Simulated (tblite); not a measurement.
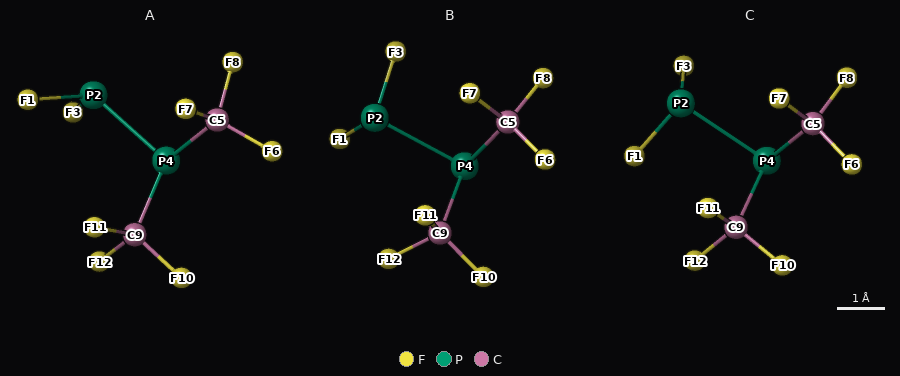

3 geometries from one relaxation of C$_{2}$P$_{2}$F$_{8}$, in shuffled order. Style: ball-and-stick. Shown at a tilt.

These are results of GFN2-xTB geometry optimisation, gas phase (tblite 0.8.0), not measurements. 

Order the frames from highest to lowest energy.

Answer. A, C, B. They are steps 0, 53, 136, at +49.8 kcal/mol, +1.47 kcal/mol relative to the last. Over 136 geometry steps the energy falls by 49.8 kcal/mol. The atom that moves furthest after the best rigid fit is F3 (2.18 Å). Largest moves by element: F 2.18 Å, P 0.91 Å, C 0.34 Å. Near-neighbour distances that change, for instance: F1–P2 1.726 → 1.604 Å, P2–F3 1.708 → 1.606 Å, C5–F8 1.401 → 1.332 Å, C9–F10 1.391 → 1.328 Å. Bond angles that change, for instance: P2–P4–C9 113.1° → 89.3°, C5–P4–C9 113.1° → 95.3°, F1–P2–P4 112.5° → 95.7°. Cost: 0.88 s on 1 thread of Arm Neoverse V2 (shared host).
